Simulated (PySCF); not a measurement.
# Run report: C₆H₃NO₂, NMR shielding calculation

System: C₆H₃NO₂.
Method: GIAO KT2/6-311G** NMR shielding, non-relativistic, gas phase (PySCF 2.14.0).

Some settings of this run were made unusual or wrong on purpose. The geometry comes from this level: GFN2-xTB, altered.

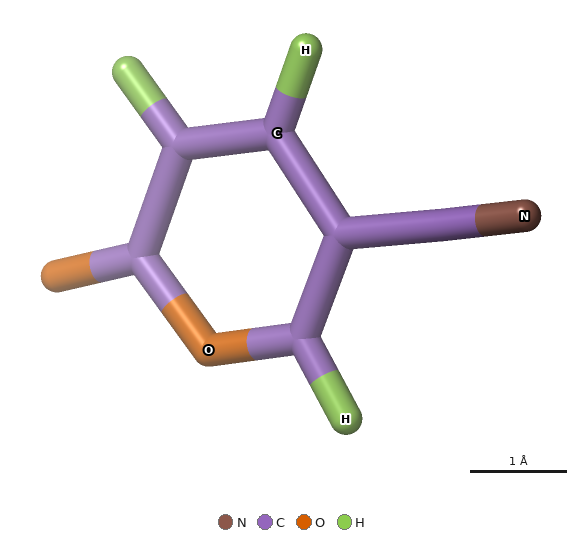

Fig. 1: The structure (stick view, seen at a tilt). Bond lengths as drawn: C–C 1.21 to 1.31 Å, C–H 0.97 Å, C–N 1.03 Å and C–O 1.08 to 1.26 Å.

Input:
```
{"job": {"kind": "nmr", "xc": "KT2", "basis": "6-311G**", "pop": true, "scf": {"max_cycle": 80}}, "charge": 0, "multiplicity": 1}
N      3.116435     0.560912    -0.134375
C      2.115662     0.318866    -0.088828
C      0.874868     0.045729    -0.034296
C     -0.012262     0.984534    -0.038793
C     -1.187865     0.688799     0.013892
C     -1.583931    -0.553918     0.074269
O     -2.603039    -0.906361     0.122727
O     -0.667904    -1.412644     0.075990
C      0.479993    -1.112296     0.024107
H      0.281290     1.909922    -0.084870
H     -1.891724     1.356519     0.013369
H      1.079554    -1.880680     0.033385
```

The first line tells a small driver script what to run in PySCF; the rest is the geometry in Å.

Run on 1 CPU thread, shared host.

Command:
```bash
OMP_NUM_THREADS=1 python <driver script> task.json out
```

Log:
```
final grid: 116776 points
cycle   1  E = -442.4557107058  dE =  3.837e+00  |g| = 1.192e+00  |ddm| = 4.083e+00
cycle   2  E = -439.9197638413  dE =  2.536e+00  |g| = 2.850e+00  |ddm| = 5.611e+00
cycle   3  E = -442.3555094318  dE = -2.436e+00  |g| = 1.198e+00  |ddm| = 4.584e+00
cycle   4  E = -442.7031098169  dE = -3.476e-01  |g| = 2.806e-01  |ddm| = 1.376e+00
cycle   5  E = -442.7117445252  dE = -8.635e-03  |g| = 2.061e-01  |ddm| = 4.765e-01
cycle   6  E = -442.7218498077  dE = -1.011e-02  |g| = 5.694e-02  |ddm| = 2.761e-01
cycle   7  E = -442.7224224572  dE = -5.726e-04  |g| = 2.476e-02  |ddm| = 8.189e-02
cycle   8  E = -442.7225427128  dE = -1.203e-04  |g| = 1.055e-02  |ddm| = 3.313e-02
cycle   9  E = -442.7225622133  dE = -1.950e-05  |g| = 3.655e-03  |ddm| = 1.303e-02
cycle  10  E = -442.7225649963  dE = -2.783e-06  |g| = 1.486e-03  |ddm| = 6.687e-03
cycle  11  E = -442.7225655322  dE = -5.359e-07  |g| = 3.423e-04  |ddm| = 1.679e-03
cycle  12  E = -442.7225655575  dE = -2.533e-08  |g| = 6.862e-05  |ddm| = 3.964e-04
cycle  13  E = -442.7225655581  dE = -6.305e-10  |g| = 3.604e-05  |ddm| = 1.029e-04
cycle  14  E = -442.7225655584  dE = -2.774e-10  |g| = 1.157e-05  |ddm| = 5.899e-05
converged SCF energy = -442.7225655584

GIAO shielding tensors (ppm)
atom      isotropic    diamagn.    paramagn.     s11        s22        s33       span
  0 N       24.541     363.148    -338.606   -104.812    -83.186    261.622    366.435
  1 C       98.670     252.060    -153.390     -4.308      7.707    292.611    296.920
  2 C      133.226     270.102    -136.876     50.426    143.003    206.248    155.822
  3 C       79.575     253.453    -173.877    -24.327     73.636    189.417    213.745
  4 C      102.407     262.509    -160.102     21.089    108.652    177.481    156.393
  5 C       69.474     246.096    -176.622    -13.429    105.253    116.598    130.027
  6 O       11.891     400.700    -388.809   -200.368    -81.098    317.138    517.506
  7 O       99.422     395.112    -295.690    -91.469     62.340    327.394    418.864
  8 C       64.816     250.719    -185.903    -22.619     77.859    139.209    161.828
  9 H       28.040      35.248      -7.208     25.891     26.049     32.179      6.288
 10 H       29.399      36.331      -6.932     26.610     28.384     33.202      6.593
 11 H       27.301      33.451      -6.151     22.882     27.851     31.169      8.288
```

Outcome:

| quantity | value |
| --- | --- |
| outcome | converged |
| total energy | −442.722566 hartree |
| HOMO | −6.52 eV |
| LUMO | −2.52 eV |
| dipole moment | 0.74 D |
| isotropic shielding, N | 24.5 ppm |
| isotropic shielding, C | 64.8 to 133.2 ppm |
| isotropic shielding, O | 11.9 to 99.4 ppm |
| isotropic shielding, H | 27.3 to 29.4 ppm |
| wall time | 37 s |
| peak memory | 0.59 GiB |

Some settings of this run were drawn to be unusual or wrong. It converged; results that depend on the unusual settings are not reference values.

Hardware: one thread of Arm Neoverse V1. The machine was shared with other jobs.
